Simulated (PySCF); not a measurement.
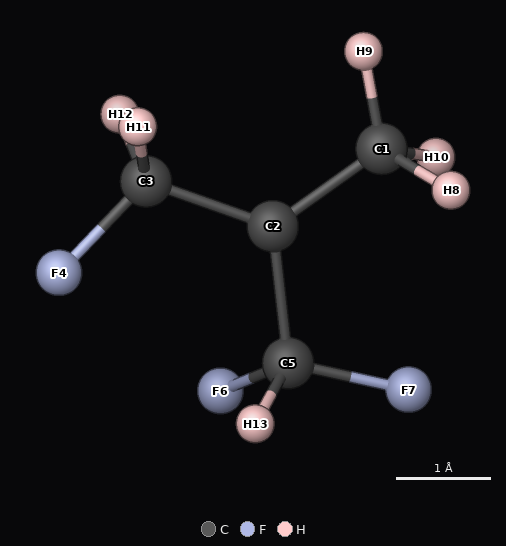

Fig. 1: The structure as given in the input (ball-and-stick view, seen at an oblique angle; atoms are numbered from 1 in the order of the input).

**C$_{4}$H$_{6}$F$_{3}$ (charge +1): excited-state calculation**

System: C$_{4}$H$_{6}$F$_{3}$, charge +1, SMILES C[C+](CF)C(F)F.
Method: TDDFT PBE0/6-31G*, vertical, gas phase, core orbitals frozen in the response (PySCF 2.14.0).

The geometry comes from this level: GFN2-xTB. It belongs to a series of runs on one base structure; here: PBE0/6-31G*; 6 states; grid level 3.

## Output
```
coarse grid: 11328 points
cycle   1  E = -454.5792375760  dE =  1.323e+00  |g| = 9.125e-01  |ddm| = 3.215e+00
cycle   2  E = -454.2135502147  dE =  3.657e-01  |g| = 1.694e+00  |ddm| = 2.021e+00
cycle   3  E = -454.7341083539  dE = -5.206e-01  |g| = 1.561e-01  |ddm| = 1.389e+00
cycle   4  E = -454.7384056119  dE = -4.297e-03  |g| = 7.475e-02  |ddm| = 2.064e-01
cycle   5  E = -454.7395235057  dE = -1.118e-03  |g| = 1.149e-02  |ddm| = 6.326e-02
cycle   6  E = -454.7395441696  dE = -2.066e-05  |g| = 4.548e-03  |ddm| = 1.159e-02
cycle   7  E = -454.7395484273  dE = -4.258e-06  |g| = 5.787e-04  |ddm| = 3.546e-03
final grid: 158112 points
cycle   8  E = -454.7220205064  dE = -2.995e-05  |g| = 7.936e-03  |ddm| = 2.043e-02
cycle   9  E = -454.7220109491  dE =  9.557e-06  |g| = 1.104e-02  |ddm| = 1.433e-02
cycle  10  E = -454.7220338797  dE = -2.293e-05  |g| = 1.081e-03  |ddm| = 8.472e-03
cycle  11  E = -454.7220341145  dE = -2.347e-07  |g| = 1.615e-04  |ddm| = 9.491e-04
cycle  12  E = -454.7220341192  dE = -4.719e-09  |g| = 7.212e-05  |ddm| = 1.802e-04
cycle  13  E = -454.7220341204  dE = -1.179e-09  |g| = 1.199e-05  |ddm| = 7.032e-05
cycle  14  E = -454.7220341204  dE = -2.922e-11  |g| = 4.294e-06  |ddm| = 1.300e-05
```

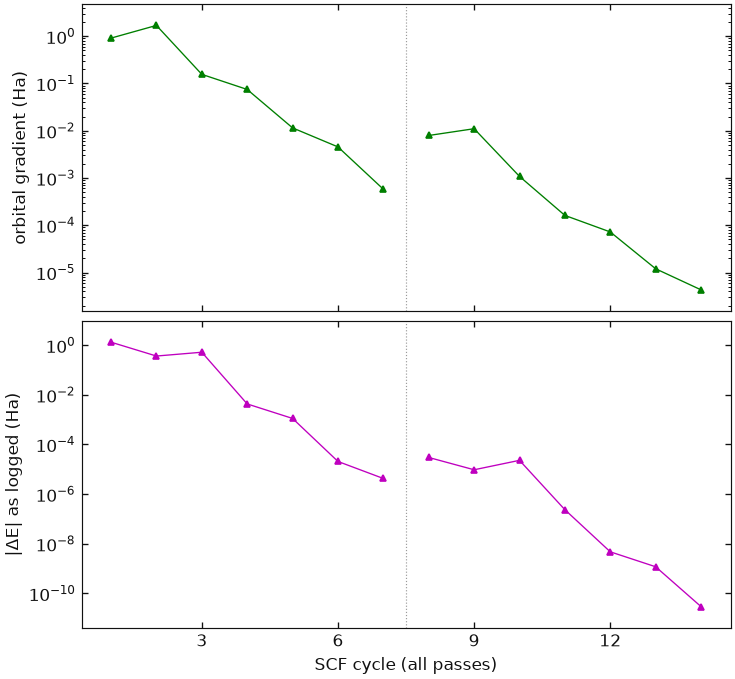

Fig. 2: Convergence of the self-consistent field: orbital gradient and size of the energy change against the SCF cycle. The dotted line marks the change from a coarse to the final integration grid. The first 7 cycles use a coarse grid, the final grid takes over at cycle 8, and the field converges after 14 cycles in all.

```
converged SCF energy = -454.7220341204

Static polarisability (au): isotropic 44.501, principal 33.036 46.151 54.318

Singlet excitations
state   eV       nm        f      main configurations
  1   3.6699    337.8   0.00582   H->L 0.98
  2   4.6449    266.9   0.01025   H-2->L 0.91
  3   4.7406    261.5   0.08339   H-1->L 0.92
  4   5.1802    239.3   0.00966   H-3->L 0.97
  5   5.7131    217.0   0.02414   H-4->L 0.93
  6   5.8400    212.3   0.00022   H-5->L 0.96

Triplet excitations (Tamm-Dancoff, eV): 3.1391 3.8451 4.2178 5.0409 5.3744
```

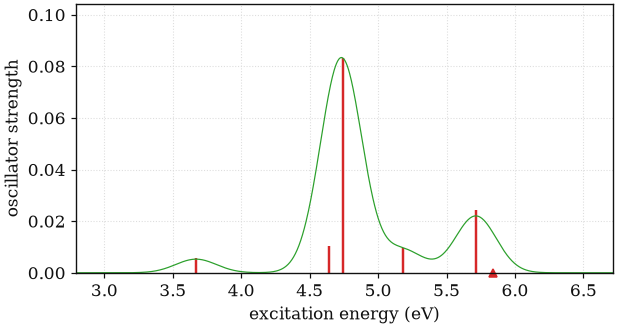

Fig. 3: Computed excitations as sticks (degenerate states added up, dark ones marked on the axis), with a Gaussian envelope of 0.35 eV full width at half maximum, scaled to the tallest. Of the 6 states the lowest lies at 3.67 eV (f = 0.006); the strongest line is at 4.74 eV, or 262 nm (f = 0.083).

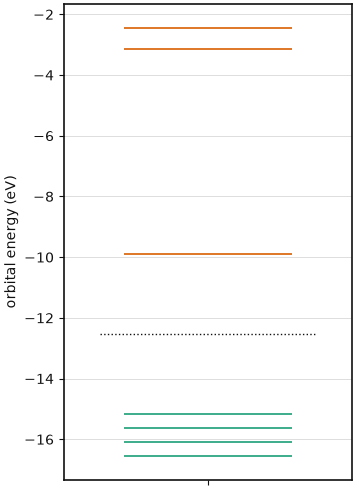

Fig. 4: Orbital energies near the frontier; the dotted line parts filled from empty levels, and levels within 0.02 eV of each other stand side by side. Highest filled −15.16 eV, lowest empty −9.91 eV, 5.25 eV apart.

The run was set up as follows.

## Input
```
{"job": {"kind": "uv", "xc": "PBE0", "basis": "6-31G*", "nstates": 6, "ntriplets": 5, "tda": false, "grid": 3}, "charge": 1, "multiplicity": 1}
C      1.274762    -0.682398     0.309352
C      0.078642     0.036231     0.016931
C      0.053156     1.419884    -0.420032
F     -1.181591     1.948003    -0.494071
C     -1.251996    -0.671824     0.148208
F     -1.923855    -0.630262    -1.008737
F     -1.073830    -1.954918     0.487860
H      1.223431    -1.122453     1.320589
H      2.194766    -0.116293     0.183684
H      1.289709    -1.621156    -0.275958
H      0.673748     2.078772     0.217419
H      0.512709     1.494627    -1.431253
H     -1.874039    -0.177728     0.928282
```

The first line tells a small driver script what to run in PySCF; the rest is the geometry in Å.

Command:
```bash
OMP_NUM_THREADS=1 python <driver script> task.json out
```

## Summary

```tsv
quantity	value
outcome	converged
total energy	−454.722034 hartree
HOMO	−15.16 eV
LUMO	−9.91 eV
mean polarisability	44.50 a.u.
lowest singlet excitation	3.67 eV
hardware	1 CPU thread, shared host
wall time	33 s
peak memory	0.58 GiB
```

Settings noted for this run: PBE0/6-31G*; 6 states; grid level 3.

Hardware: one thread of Intel Xeon at 2.5 GHz. The machine was shared with other jobs.
